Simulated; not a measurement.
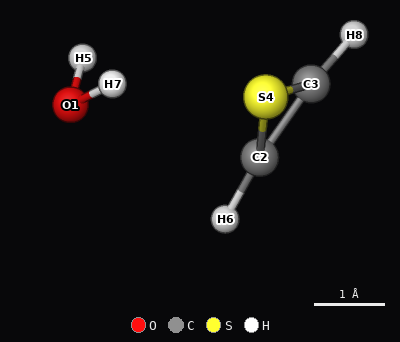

C2H4OS, before the relaxation. Style: ball-and-stick. Shown at a tilt.



Method: RKS PBE0-D4/def2-TZVP.

Input
```yaml
crystal:
  periodic: [false, false, false]
  atoms:
    - {symbol: O, position_ang: [-1.685692, 0.933441, 1.369560]}
    - {symbol: C, position_ang: [-0.270496, -0.498087, -0.613851]}
    - {symbol: C, position_ang: [0.993608, -0.240767, -0.515596]}
    - {symbol: S, position_ang: [0.455378, -1.368518, 0.866397]}
    - {symbol: H, position_ang: [-1.117961, 1.705050, 1.187400]}
    - {symbol: H, position_ang: [-1.257888, -0.408207, -1.071370]}
    - {symbol: H, position_ang: [-1.021305, 0.267539, 1.667520]}
    - {symbol: H, position_ang: [1.909913, 0.260860, -0.837858]}
basis:
  gaussian: {orbitals: def2-TZVP}
hamiltonian: {xc: pbe0, dispersion: d4}
relax: {f_tol: 0.005, max_steps: 200}
```

Command:
```bash
dft run in.yaml --threads 2 --pin off --events-out ev --progress --plain --max-ram 4352MiB
```

What does the optimiser find from here?

H5 moves most after the best rigid fit: 0.73 Å. By element the largest moves are H 0.73 Å, C 0.26 Å, O 0.20 Å, S 0.10 Å. Near-neighbour distances that change, for instance: C2–S4 1.864 → 1.833 Å, C2–C3 1.294 → 1.271 Å, C2–H6 1.092 → 1.074 Å, O1–H7 0.987 → 0.970 Å. Among the angles between lasting bonds that change: H5–O1–H7 101.4° → 105.0°. The energy falls by 0.089 eV in 25 accepted moves (34 points after the start). The largest force component goes from 1.2 to 0.0049 eV/Å. The line search rejected the trial steps at points 2, 9, 12, 15, 19, 22, 23, 25 and more of the run, counted from 0. The forces were under the threshold at step 20 (counted from 0), but the run went on from there. Cost: 93 s on 2 threads of Arm Neoverse V2, on a shared host.

The structure at the end:

```xyz
8

O    -1.7198    1.1098    1.4489
C    -0.1779   -0.6759   -0.7841
C     1.0331   -0.3307   -0.6089
S     0.4272   -1.2809    0.8369
H    -1.3737    1.9123    1.8439
H    -1.0968   -0.6925   -1.3406
H    -1.0227    0.4468    1.5748
H     1.9362    0.1623   -0.9187
```

After the run, drawn alike:

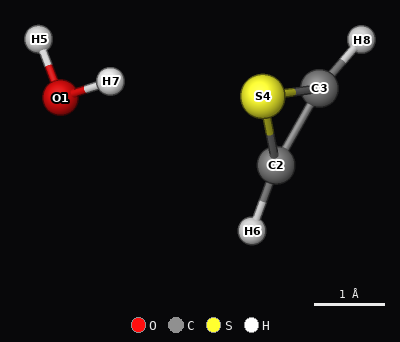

Limits of the set-up: the start holds two separate molecules, 2.3 Å apart at their closest, whose relative position is a soft coordinate.
